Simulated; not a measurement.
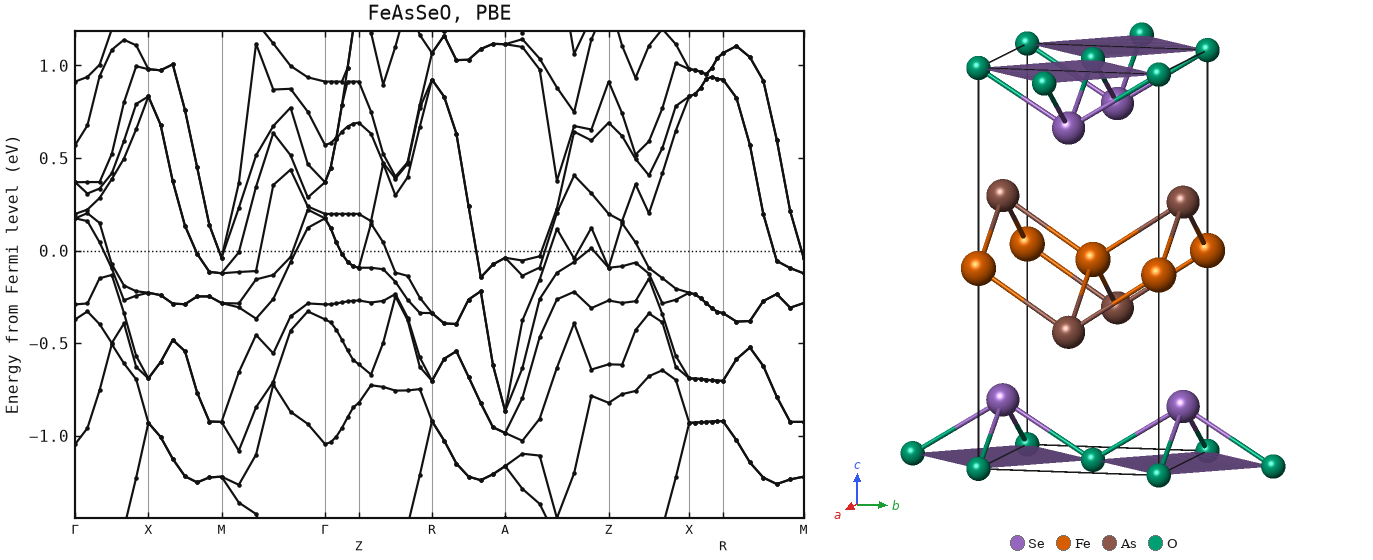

Band structure, beside the structure. Energies are counted from the Fermi level. The path runs straight from each named point to the next. The path has few k points, so lines between them are rough.

The input:

```
crystal:
  lattice:
    - [3.863184, 0.0, 0.0]
    - [0.0, 3.863184, 0.0]
    - [0.0, 0.0, 8.368017]
  atoms:
    - { symbol: Se, position: [0.25, 0.25, 0.14154] }
    - { symbol: Se, position: [0.75, 0.75, 0.85846] }
    - { symbol: Fe, position: [0.75, 0.25, 0.5] }
    - { symbol: Fe, position: [0.25, 0.75, 0.5] }
    - { symbol: As, position: [0.25, 0.25, 0.6512] }
    - { symbol: As, position: [0.75, 0.75, 0.3488] }
    - { symbol: O, position: [0.75, 0.25, 0.0] }
    - { symbol: O, position: [0.25, 0.75, 0.0] }
  symmetry: { tolerance: 0.0003 }
kpoints:
  mp_grid: { grid: [9, 9, 4], shift: [0, 0, 0] }
  band_path:
    path:
      - [0.0, 0.0, 0.0]
      - [0.0, 0.5, 0.0]
      - [0.5, 0.5, 0.0]
      - [0.0, 0.0, 0.0]
      - [0.0, 0.0, 0.5]
      - [0.0, 0.5, 0.5]
      - [0.5, 0.5, 0.5]
      - [0.0, 0.0, 0.5]
      - [0.0, 0.5, 0.0]
      - [0.0, 0.5, 0.5]
      - [0.5, 0.5, 0.0]
    npoints: 6
magnetization:
  spin_polarized: false
scf:
  occupations: { method: fermi_dirac, width: 0.0638 }
  lower_state_search: "off"
  max_iter: 200
hamiltonian:
  pseudopotentials: { kind: paw }
  xc: pbe
total_charge: 2
basis:
  ecutwfc: 420
  fft_grid_basis: typed
output:
  forces: true
  stress: true
  eigenvalues: true
  bader: true
  populations: true
  elf: true
  write_potential: true
  volumetric_format: npy
  dos:
    e_range: [-12, 8]
    de: 0.05
    projected: { site_lists: { As: [As], Fe: [Fe], O: [O], Se: [Se] } }
checkpoint:
  read: saved_state
```

Q: Metal, semiconductor or insulator?

A: A metal: bands cross the Fermi level along this path.

Q: Which levels at X lie nearest to the Fermi level?

A: At X the nearest levels lie 0.23 eV below and 0.83 eV above the Fermi level.

The run has no spin polarisation, so a magnetic state may lie lower. The structure was built from a prototype or by substitution, so it need not be a known phase. The atoms aren't at rest in this cell (largest force 1.8 eV/Å), so the relaxed material can differ. The cell carries a charge of +2 e on a uniform background.

Run time: the run behind this (8 atoms in its input) took 1.8 min of wall time on one thread (processor not recorded). The program was a development build.
